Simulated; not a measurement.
## I(V) of Cu(111) / 2 layers graphene / Ni(111)

Wanted: I(V), the biased transmission and the potential profile of Cu(111) / 2 layers graphene / Ni(111).

Program: an electronic-structure code. Level of theory: plane-wave DFT, PBE+D3(BJ), PAW files, collinear spin; relaxation of a short slab with its lowest layers held, in the first sound run; inputs show where later runs differ. Results are calculated unless marked as measured.

**1. The starting structure**

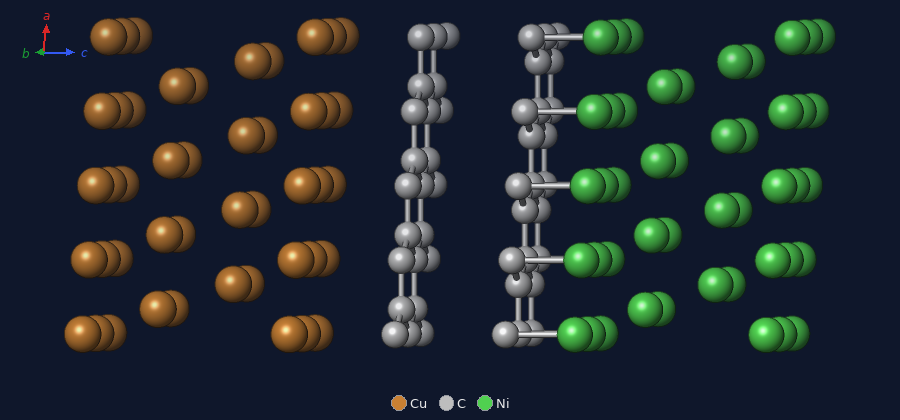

The starting structure, seen from the side, with the c axis across the page (copper orange, carbon light grey, nickel green). 4×2×1 cells are drawn. Bonds to atoms that aren't drawn are left out. Some periodic images of atoms are drawn too.

The cell holds 12 atoms: 4 Cu, 4 C and 4 Ni. Its edges and angles: a = 2.556 Å, b = 2.556 Å, c = 35.712 Å, α = 90.0°, β = 90.0°, γ = 120.0°. It derives from C and Cu and Ni. Vacuum lies along c.

Structure file:

```cif
data_structure
_symmetry_space_group_name_H-M 'P 1'
_symmetry_Int_Tables_number 1
_cell_length_a 2.5562
_cell_length_b 2.5562
_cell_length_c 35.7117
_cell_angle_alpha 90.000
_cell_angle_beta 90.000
_cell_angle_gamma 120.000
_cell_volume 202.08
loop_
_atom_site_label
_atom_site_type_symbol
_atom_site_fract_x
_atom_site_fract_y
_atom_site_fract_z
_atom_site_occupancy
Cu1 Cu 0.00000 0.00000 0.16801 1
Cu2 Cu 0.33333 0.66667 0.22645 1
Cu3 Cu 0.66667 0.33333 0.28490 1
Cu4 Cu 0.00000 0.00000 0.34334 1
C5 C 0.00000 0.00000 0.43295 1
C6 C 0.33333 0.66667 0.43295 1
C7 C 0.00000 0.00000 0.52675 1
C8 C 0.66667 0.33333 0.52675 1
Ni9 Ni 0.00000 0.00000 0.58556 1
Ni10 Ni 0.33333 0.66667 0.63970 1
Ni11 Ni 0.66667 0.33333 0.69384 1
Ni12 Ni 0.00000 0.00000 0.74798 1
```

**2. Relaxing the junction's middle**

The distances at the junction aren't known in advance. A short slab of four layers a side finds them cheaply; its lowest layers are held. D3(BJ) dispersion is added in case the barrier binds weakly; it also acts between the metal's atoms, where it tends to overbind.

input.yaml

```yaml
crystal:
  lattice:
    - [2.5561627297, 0.0, 0.0]
    - [-1.2780813649, 2.2137018601, 0.0]
    - [0.0, 0.0, 35.7117396699]
  atoms:
    - { symbol: Cu, position: [0.0, 0.0, 0.1680119774] }
    - { symbol: Cu, position: [0.3333333333, 0.6666666667, 0.2264548914] }
    - { symbol: Cu, position: [0.6666666667, 0.3333333333, 0.2848978054] }
    - { symbol: Cu, position: [0.0, 0.0, 0.3433407193] }
    - { symbol: C, position: [0.0, 0.0, 0.4329471073] }
    - { symbol: C, position: [0.3333333333, 0.6666666667, 0.4329471073] }
    - { symbol: C, position: [0.0, 0.0, 0.5267537947] }
    - { symbol: C, position: [0.6666666667, 0.3333333333, 0.5267537947] }
    - { symbol: Ni, position: [0.0, 0.0, 0.5855579868], spin: 1.0 }
    - { symbol: Ni, position: [0.3333333333, 0.6666666667, 0.6396993358], spin: 1.0 }
    - { symbol: Ni, position: [0.6666666667, 0.3333333333, 0.6938406848], spin: 1.0 }
    - { symbol: Ni, position: [0.0, 0.0, 0.7479820338], spin: 1.0 }
magnetization:
  spin_polarized: true
kpoints:
  mp_grid: { grid: [11, 11, 1] }
hamiltonian:
  xc: pbe
  dispersion: d3bj
scf:
  occupations: { method: fermi_dirac, width: 0.1 }
relax:
  f_tol: 0.03
  max_steps: 80
  constraints: [{ sites: [0, 1] }]
output:
  write_potential: true
  write_density: true
  volumetric_format: npy
```

Launch:

```
$ dft run input.yaml --threads 4 --pin off --max-ram 15360MiB --backend cpu --events-out ev --progress --plain --runs-dir out
```

Numbers of over 12 decimals in the logs are rounded to 6 here.

Output:

```text
Engine: dft, aarch64-unknown-linux-gnu
Pseudopotentials: kind: paw
Pseudopotential: Cu, paw, valence charge 19, recommended cutoff 420 eV (normal), Cu.paw
Pseudopotential: C, paw, valence charge 4, recommended cutoff 420 eV (normal), C.paw
Pseudopotential: Ni, paw, valence charge 18, recommended cutoff 420 eV (normal), Ni.paw
Functional definition: PBE
  parameter kappa = 0.804
  parameter beta = 0.066725
  exchange = pbe_x(kappa = kappa, mu = beta*pi^2/3)
  correlation = pbe_c(beta = beta)
Crystal: 12 atoms, lattice volume = 202.078 Å³
Basis set: ecut = 420 eV, 4025 PW (Γ), exchange–correlation on 36×36×480 points (8 copies of the dense FFT grid, shifted against one another)
Bands: 101, of which v1, the nominal top of the filled ones, is band 82 counted from 1 (81 counted from 0)
Symmetry: 6 space group operations
Space group: P3m1 (ITA 156), of the structure as read, at distance tolerance 5.9e-5 Å
Magnetic group: BNS 156.49 (UNI 1279), of the structure as read, at distance tolerance 5.9e-5 Å
k-points: 16 of 121 (time reversal used)
Non-local potential: Cu, projectors of the file, l = 0: 3, l = 1: 2, l = 2: 3, l = 3: 1
Non-local potential: C, projectors of the file, l = 0: 2, l = 1: 2, l = 2: 1
Non-local potential: Ni, projectors of the file, l = 0: 3, l = 1: 2, l = 2: 3, l = 3: 1
PAW form: soft (Blöchl's): semilocal exchange-correlation on the pseudo side does not see the compensation charge
PAW one-centre angular grid: Cu, 590 points (default); XC on 64 Gauss nodes
PAW one-centre angular grid: C, 110 points (default); XC on 64 Gauss nodes
PAW one-centre angular grid: Ni, 590 points (default); XC on 64 Gauss nodes
Starting moments: Σ|m| = 4 μB on 4 of 12 sites
Initial wavefunctions: pseudopotential atomic-orbital guess
Functional: x = pbe(κ = 0.804, μ = 0.219515), c = pbe(β = 0.066725)
SCF iter   1: F=—  HF=-50865.411177 eV  |F-HF|=—  |Δ(HF+E_count)|=         —  Δρ=1.36e-1 (↑1.31e-1 ↓1.36e-1)  dr2=1.24e3  dr2_m=5.00e-1  M=2.547 μB ∫|m|=2.771 μB  β_m=0.30  ethr=3.10e-3  ⟨swp⟩=6.9  Hψ=13139  notcnv=0  defer=69
Mixer restart at iter 1: flushing history
preconditioner: auto → LDOS  [metal: Δε(μ)=0.011 eV  Ē_g=8.200 eV  σ=0.100 eV  W_gap=0.03  n_scr=28 (ndim 8)  ℏωp=26.1 eV  f_vac=0.338  D(μ)=21.37/eV (n_scr^D=270)]
spin=Collinear: LDOS preconditioning applied to the charge; magnetization (m = ρ↑ − ρ↓) channel mixes plain (no charge-response kernel on spin).
SCF iter   2: F=—  HF=-50862.444290 eV  |F-HF|=—  |Δ(HF+E_count)|=    2.97e0  Δρ=6.25e-2 (↑5.05e-2 ↓6.25e-2)  dr2=4.86e2  dr2_m=2.19e-1  M=2.535 μB ∫|m|=2.821 μB  β_m=0.33  ethr=3.10e-3  ⟨swp⟩=3.0  Hψ=7224  notcnv=0  defer=162
SCF iter   3: F=—  HF=-50865.411126 eV  |F-HF|=—  |Δ(HF+E_count)|=    2.97e0  Δρ=7.24e-2 (↑7.07e-2 ↓7.24e-2)  dr2=2.54e2  dr2_m=6.64e-2  M=2.507 μB ∫|m|=2.815 μB  β_m=0.28  ethr=3.10e-3  ⟨swp⟩=2.8  Hψ=6869  notcnv=0  defer=195
SCF iter   4: F=—  HF=-50864.769112 eV  |F-HF|=—  |Δ(HF+E_count)|=   6.42e-1  Δρ=2.10e-2 (↑1.84e-2 ↓2.10e-2)  dr2=5.74e1  dr2_m=3.52e-2  M=2.251 μB ∫|m|=2.623 μB  β_m=0.36  ethr=3.10e-3  ⟨swp⟩=2.3  Hψ=5435  notcnv=0  defer=192
SCF iter   5: F=—  HF=-50864.806910 eV  |F-HF|=—  |Δ(HF+E_count)|=   3.78e-2  Δρ=1.35e-2 (↑1.20e-2 ↓1.35e-2)  dr2=1.42e1  dr2_m=1.91e-2  M=2.164 μB ∫|m|=2.528 μB  β_m=0.53  ethr=3.10e-3  ⟨swp⟩=1.8  Hψ=3822  notcnv=0  defer=201
SCF iter   6: F=—  HF=-50864.717225 eV  |F-HF|=—  |Δ(HF+E_count)|=   8.97e-2  Δρ=1.06e-2 (↑7.45e-3 ↓1.06e-2)  dr2=6.70e-1  dr2_m=1.82e-2  M=2.212 μB ∫|m|=2.521 μB  β_m=0.49  ethr=3.10e-3  ⟨swp⟩=2.1  Hψ=3530  notcnv=0  defer=218
SCF iter   7: F=—  HF=-50864.848392 eV  |F-HF|=—  |Δ(HF+E_count)|=         —  Δρ=8.49e-3 (↑8.30e-3 ↓8.49e-3)  dr2=3.92e-1  dr2_m=3.91e-2  M=2.417 μB ∫|m|=2.751 μB  β_m=0.49  ethr=4.09e-4  ⟨swp⟩=2.1  Hψ=5255  notcnv=0  defer=254
SCF iter   8: F=—  HF=-50864.826614 eV  |F-HF|=—  |Δ(HF+E_count)|=   2.18e-2  Δρ=2.55e-3 (↑2.34e-3 ↓2.55e-3)  dr2=4.63e-1  dr2_m=6.27e-3  M=2.437 μB ∫|m|=2.780 μB  β_m=0.49  ethr=2.39e-4  ⟨swp⟩=2.0  Hψ=4879  notcnv=0  defer=261
SCF iter   9: F=—  HF=-50864.832252 eV  |F-HF|=—  |Δ(HF+E_count)|=   5.64e-3  Δρ=4.24e-3 (↑4.24e-3 ↓4.01e-3)  dr2=3.08e-1  dr2_m=3.63e-3  M=2.451 μB ∫|m|=2.801 μB  β_m=0.41  ethr=2.39e-4  ⟨swp⟩=2.2  Hψ=5024  notcnv=0  defer=248
SCF iter  10: F=—  HF=-50864.823563 eV  |F-HF|=—  |Δ(HF+E_count)|=   8.69e-3  Δρ=1.28e-3 (↑1.28e-3 ↓1.10e-3)  dr2=4.45e-2  dr2_m=4.87e-4  M=2.485 μB ∫|m|=2.846 μB  β_m=0.49  ethr=1.88e-4  ⟨swp⟩=2.0  Hψ=3420  notcnv=0  defer=247
SCF iter  11: F=—  HF=-50864.822481 eV  |F-HF|=—  |Δ(HF+E_count)|=   1.08e-3  Δρ=4.98e-4 (↑3.27e-4 ↓4.98e-4)  dr2=2.27e-3  dr2_m=1.13e-4  M=2.505 μB ∫|m|=2.874 μB  β_m=0.55  ethr=2.71e-5  ⟨swp⟩=1.9  Hψ=3946  notcnv=0  defer=247
SCF iter  12: F=—  HF=-50864.822703 eV  |F-HF|=—  |Δ(HF+E_count)|=   2.21e-4  Δρ=4.20e-4 (↑4.20e-4 ↓3.51e-4)  dr2=9.38e-4  dr2_m=3.98e-5  M=2.508 μB ∫|m|=2.882 μB  β_m=0.46  ethr=1.39e-6  ⟨swp⟩=2.0  Hψ=4787  notcnv=0  defer=247
SCF iter  13: F=—  HF=-50864.822636 eV  |F-HF|=—  |Δ(HF+E_count)|=   6.62e-5  Δρ=1.14e-4 (↑9.83e-5 ↓1.14e-4)  dr2=4.83e-5  dr2_m=5.61e-6  M=2.506 μB ∫|m|=2.880 μB  β_m=0.44  ethr=5.72e-7  ⟨swp⟩=2.0  Hψ=4656  notcnv=0  defer=241
SCF iter  14: F=—  HF=-50864.822635 eV  |F-HF|=—  |Δ(HF+E_count)|=   1.61e-6  Δρ=8.19e-5 (↑5.57e-5 ↓8.19e-5)  dr2=3.71e-5  dr2_m=3.14e-6  M=2.506 μB ∫|m|=2.880 μB  β_m=0.40  ethr=2.95e-8  ⟨swp⟩=2.6  Hψ=5621  notcnv=0  defer=241
SCF iter  15: F=—  HF=-50864.822635 eV  |F-HF|=—  |Δ(HF+E_count)|=   3.61e-7  Δρ=4.20e-5 (↑2.28e-5 ↓4.20e-5)  dr2=1.02e-5  dr2_m=1.18e-6  M=2.506 μB ∫|m|=2.880 μB  β_m=0.39  ethr=2.26e-8  ⟨swp⟩=2.0  Hψ=4155  notcnv=0  defer=241
SCF iter  16: F=—  HF=-50864.822640 eV  |F-HF|=—  |Δ(HF+E_count)|=   5.23e-6  Δρ=4.81e-5 (↑1.62e-5 ↓4.81e-5)  dr2=2.57e-5  dr2_m=6.88e-7  M=2.505 μB ∫|m|=2.881 μB  β_m=0.40  ethr=6.19e-9  ⟨swp⟩=1.9  Hψ=3849  notcnv=0  defer=241
SCF iter  17: F=-50864.822629 eV  HF=-50864.822642 eV  |F-HF|=1.36e-5  |Δ(HF+E_count)|=   1.95e-6  Δρ=3.83e-5 (↑6.21e-6 ↓3.83e-5)  dr2=1.43e-5  dr2_m=5.16e-7  M=2.506 μB ∫|m|=2.881 μB  ethr=6.19e-9  ⟨swp⟩=9.2  Hψ=25770  notcnv=0
SCF 1 converged in 17 iterations: F = -50864.822629 eV  dr2 = 1.43e-5
  greatest PAW one-centre occupation: 1.001 electrons in one spin orbital (limit 2), on the Ni atom at site 11 (counted from 0), in its partial waves of l = 1
relax step   1: F+E_penalty+E_count = -50864.82262876 eV  Δ(F+E_penalty+E_count) = +0.000e0 eV  max|allowed force component| = 3.031e-1 eV/Å  Δτ_max = 0.0000 Å  (17 SCF iters, dr2 threshold 2.25e-5 eV, accepted)
Initial density: handed on by an earlier stage of this run
[...]
SCF iter   8: F=—  HF=-50864.844024 eV  |F-HF|=—  |Δ(HF+E_count)|=   8.11e-6  Δρ=5.97e-5 (↑4.23e-5 ↓5.97e-5)  dr2=1.88e-5  dr2_m=3.08e-6  M=2.500 μB ∫|m|=2.882 μB  β_m=0.45  ethr=4.22e-8  ⟨swp⟩=2.0  Hψ=4730  notcnv=0  defer=239
SCF iter   9: F=—  HF=-50864.844024 eV  |F-HF|=—  |Δ(HF+E_count)|=   3.74e-7  Δρ=2.49e-5 (↑2.49e-5 ↓1.62e-5)  dr2=1.15e-6  dr2_m=4.29e-7  M=2.499 μB ∫|m|=2.882 μB  β_m=0.46  ethr=1.14e-8  ⟨swp⟩=2.0  Hψ=3969  notcnv=0  defer=239
SCF iter  10: F=—  HF=-50864.844024 eV  |F-HF|=—  |Δ(HF+E_count)|=   4.58e-7  Δρ=1.42e-5 (↑1.04e-5 ↓1.42e-5)  dr2=3.82e-6  dr2_m=6.94e-8  M=2.499 μB ∫|m|=2.882 μB  β_m=0.48  ethr=7.01e-10  ⟨swp⟩=2.3  Hψ=5492  notcnv=0  defer=239
SCF iter  11: F=-50864.844025 eV  HF=-50864.844025 eV  |F-HF|=9.47e-8  |Δ(HF+E_count)|=   3.67e-7  Δρ=8.23e-6 (↑6.41e-6 ↓8.23e-6)  dr2=3.01e-7  dr2_m=3.24e-8  M=2.499 μB ∫|m|=2.882 μB  ethr=7.01e-10  ⟨swp⟩=9.1  Hψ=25560  notcnv=0
SCF 3 converged in 11 iterations: F = -50864.844025 eV  dr2 = 3.01e-7
relax step   3: F+E_penalty+E_count = -50864.84402467 eV  Δ(F+E_penalty+E_count) = -8.764e-3 eV  max|allowed force component| = 5.230e-2 eV/Å  Δτ_max = 0.1366 Å  (11 SCF iters, dr2 threshold 2.57e-6 eV, accepted)
[...]
relax step   4: F+E_penalty+E_count = -50864.84600691 eV  Δ(F+E_penalty+E_count) = -1.982e-3 eV  max|allowed force component| = 2.451e-2 eV/Å  Δτ_max = 0.0552 Å  (13 SCF iters, accepted)
[...]
relax step   5: F+E_penalty+E_count = -50864.84864806 eV  Δ(F+E_penalty+E_count) = -2.641e-3 eV  max|allowed force component| = 2.194e-2 eV/Å  Δτ_max = 0.1172 Å  (13 SCF iters, accepted)
[...]
relax step   6: F+E_penalty+E_count = -50864.84988536 eV  Δ(F+E_penalty+E_count) = -1.237e-3 eV  max|allowed force component| = 4.070e-2 eV/Å  Δτ_max = 0.1243 Å  (12 SCF iters, accepted)
[...]
relax step   7: F+E_penalty+E_count = -50864.85012771 eV  Δ(F+E_penalty+E_count) = -2.423e-4 eV  max|allowed force component| = 1.713e-2 eV/Å  Δτ_max = 0.0437 Å  (10 SCF iters, dr2 threshold 1.33e-6 eV, accepted)
iter 1 solved again at ethr=2.69e-11 eV; its pass at ethr=3.10e-3 eV (dr2=4.40e-8 eV) is discarded
SCF iter   1: F=—  HF=-50864.850128 eV  |F-HF|=—  |Δ(HF+E_count)|=         —  Δρ=3.81e-6 (↑3.69e-6 ↓3.81e-6)  dr2=4.42e-8  dr2_m=2.15e-8  M=2.483 μB ∫|m|=2.861 μB  β_m=0.65  ethr=2.69e-11  ⟨swp⟩=1.0  Hψ=7745  notcnv=0  defer=201
preconditioner: auto → LDOS  [metal: Δε(μ)=0.007 eV  Ē_g=8.809 eV  σ=0.100 eV  W_gap=0.02  n_scr=24 (ndim 8)  ℏωp=26.1 eV  f_vac=0.364  D(μ)=8.81/eV (n_scr^D=30)]
spin=Collinear: LDOS preconditioning applied to the charge; magnetization (m = ρ↑ − ρ↓) channel mixes plain (no charge-response kernel on spin).
SCF iter   2: F=-50864.850128 eV  HF=-50864.850128 eV  |F-HF|=1.32e-8  |Δ(HF+E_count)|=   8.70e-9  Δρ=2.74e-6 (↑1.78e-6 ↓2.74e-6)  dr2=2.40e-8  dr2_m=4.55e-9  M=2.483 μB ∫|m|=2.861 μB  ethr=2.69e-11  ⟨swp⟩=7.4  Hψ=22549  notcnv=0
SCF 8 converged in 2 iterations: F = -50864.850128 eV  dr2 = 2.40e-8
relax step   8: F+E_penalty+E_count = -50864.85012788 eV  Δ(F+E_penalty+E_count) = -1.674e-7 eV  max|allowed force component| = 1.723e-2 eV/Å  Δτ_max = 0.0000 Å  (2 SCF iters, accepted)
NSCF: frozen V_eff on 16 k-points
the band table was solved once a step of the walk had ended and its energy, with any forces and stress, was formed, with the checks that follow a solve (16441 applications of the Hamiltonian). They found nothing against the state; the energy, forces and stress were not computed again (output.eigenvalues in the input reference)
WARN: The output density's exchange-correlation potential varies sharply where the density is thin. Do not read a vacuum level from v_tot or v_xc, or from such a field of the output density. On a cell that repeats whose density bears no net charge and no dipole along the vacuum's axis use v_es (v_loc + v_h of the components); under efield.dipole_correction with no amplitude use v_es + v_field, which holds any externa [...]
SCF converged after 2 iterations
Magnetization: 2.4833 μB (83.2417 up, 80.7583 down)
Absolute magnetization: 2.8638 μB (∫|ρ↑−ρ↓|, with the PAW one-centre terms)
Spin contamination: 0.1038 ħ² per cell (⟨S²⟩ above its minimum at these occupations)
Per-site moments (μB) at R_I (Å): [(-3.7937470919567284e-5, 1.054417), (-6.599064125699188e-5, 1.039101), (-5.913139658983679e-5, 1.035911), (-0.000166144, 1.035911), (-0.00106149, 0.608769), (7.577808376869233e-5, 0.608769), (-0.011577, 0.608772), (0.019054, 0.608772), (0.513677, 0.847938), (0.647229, 1.012288), (0.707473, 1.011347), (0.742558, 1.011347)]
Free energy (F): -50864.850128 eV
Harris-Foulkes:  -50864.850128 eV  (|F-HF|=1.32e-8)
Internal energy: -50864.564918 eV  (E = F + TS)
E sigma→0 (E₀):  -50864.707523 eV
Entropy (-TS):   -0.285210 eV (-23.768 meV/atom)
Fermi energy:    7.387142 eV
--- Per-component energies (eV) ---
  E_band       = -4079.021740
  E_kinetic    = 2681.252297
  E_local      = -309548.517941  (includes V_loc(G=0)·N_el)
  E_nonlocal   = 4219.284468
  E_hartree    = 151824.771276
  E_xc         = -883.167336
  E_vxc        = -1129.083539  (∫ρ·V_xc dr)
  E_paw        = -13576.191915  (= ΣΔE_a)
  E_vpaw       = -3951.536817  (= ΣTr[D̂ρ^β])
  E_aug_tail   = 0.003136  (compensation charges beyond the density's cutoff)
  E_ewald      = 114422.056847
  E_disp       = -4.055751  (pairwise vdW)
  E_smearing   = -0.285210  (= −TS)
  E_closure    = -0.000000  (closes the sum)
  Σ components = -50864.850128   (vs F -50864.850128, Δ=0.00e0)
--- Forces (eV/Å), atoms counted from 1 ---
  atom   1  Cu     0.00000000    -0.00000000     0.17157492
  atom   2  Cu    -0.00000000     0.00000000    -0.16586597
  atom   3  Cu     0.00000000    -0.00000000     0.00003651
  atom   4  Cu    -0.00000000     0.00000000    -0.00520546
  atom   5  C      0.00000000    -0.00000000     0.01206670
  atom   6  C     -0.00000000     0.00000000    -0.01223868
  atom   7  C     -0.00000000     0.00000000    -0.00296456
  atom   8  C      0.00000000    -0.00000000    -0.01128944
  atom   9  Ni     0.00000000    -0.00000000     0.01722897
  atom  10  Ni     0.00000000    -0.00000000    -0.00367303
  atom  11  Ni    -0.00000000     0.00000000     0.00182503
  atom  12  Ni    -0.00000000     0.00000000    -0.00148532
  max |Σ_I F_I| component: 9.67e-6 eV/Å
--- Band table (eV; the first three rows and the last of 32) ---
  k-point 0 ↑: bands = [... 78 lower, 6.1099, 6.1099, 6.1204, 6.1204, 6.4533, 6.4615, 6.4615, 6.7365, ... 15 higher]
  k-point 1 ↑: bands = [... 78 lower, 5.9957, 5.9997, 6.1668, 6.2052, 6.2644, 6.4674, 6.7445, 6.7673, ... 15 higher]
  k-point 2 ↑: bands = [... 78 lower, 5.9743, 5.9797, 6.0628, 6.2562, 6.3603, 6.4895, 6.7647, 7.3086, ... 15 higher]
  k-point 15 ↓: bands = [... 78 lower, 7.4201, 7.4939, 7.6767, 8.1402, 9.9346, 10.2705, 10.9359, 11.1727, ... 15 higher]
--- Relaxed structure (8 steps of the walk, 8 accepted, 0 SCFs on fresh bases) ---
  F+E_penalty+E_count = -50864.85012788 eV   max|allowed force component| = 1.723e-2 eV/Å
  atoms:
    - { symbol: Cu, position: [0.0, 0.0, 0.1680119774] }
    - { symbol: Cu, position: [0.333333, 0.666667, 0.2264548914] }
    - { symbol: Cu, position: [0.666667, 0.333333, 0.283620] }
    - { symbol: Cu, position: [-1.685738722282056e-18, -8.428693611575159e-19, 0.340517] }
    - { symbol: C, position: [-6.205985089817084e-18, -3.1029925449692626e-18, 0.422552] }
    - { symbol: C, position: [0.333333, 0.666667, 0.422626] }
    - { symbol: C, position: [-7.252913468840903e-18, -3.626456734491361e-18, 0.514605] }
    - { symbol: C, position: [0.666667, 0.333333, 0.514748] }
    - { symbol: Ni, position: [-7.995045855156006e-18, -3.997522927656179e-18, 0.572166] }
    - { symbol: Ni, position: [0.333333, 0.666667, 0.627249] }
    - { symbol: Ni, position: [0.666667, 0.333333, 0.682152] }
    - { symbol: Ni, position: [-6.5709726857069786e-18, -3.2854863429177707e-18, 0.736976] }
```

Elapsed: 3.1 min, on 4 threads of Arm Neoverse V2, shared host; peak memory 1.1 GiB; 12 min of CPU time.

(Continued in part 2 of 3.)

[Logs are printed without paths, hosts, clocks, repeated set-up lines and the standing remarks that a program may print on its own settings, such as how far it seeks lower states.]

[Hosts, paths, dates, database ids (printed as entryN), source tags and the programs' standing remarks are cut or masked in the printed files.]
